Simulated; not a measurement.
# PN: a phonon dispersion with imaginary modes

PN, cubic, space group Fm3̄m (No. 225), a = 4.352 Å. Frequencies computed with PBE from force constants that density-functional perturbation theory gave on 4 × 4 × 4 wavevectors (a plane-wave cutoff of 420 eV and 16 × 16 × 16 k-points), at the computed lattice constants.

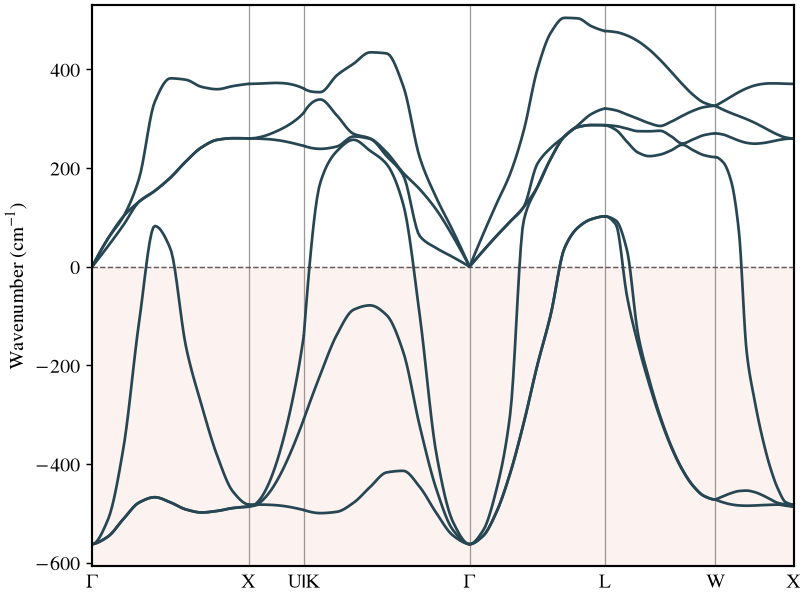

Imaginary frequencies are drawn below zero, as usual. Three branches dip below zero; the softest mode has 563i cm⁻¹, at Γ. In the harmonic approximation the energy therefore falls when the atoms are displaced along that mode, so this structure of PN isn't a minimum of the energy with PBE. Interpolated over the whole Brillouin zone, roughly 37 % of the modes are imaginary. Whether the structure survives at higher temperature isn't settled by this: that takes anharmonic calculations.

This is a hypothetical crystal: its structure was drawn up for calculations, not measured.

Measured cost: 2.4 min on 4 threads of Arm Neoverse V2, shared host (DFPT phonons, PBE, PN, 2 atoms, k-mesh 16×16×16, cutoff 420 eV, q-mesh 4×4×4).
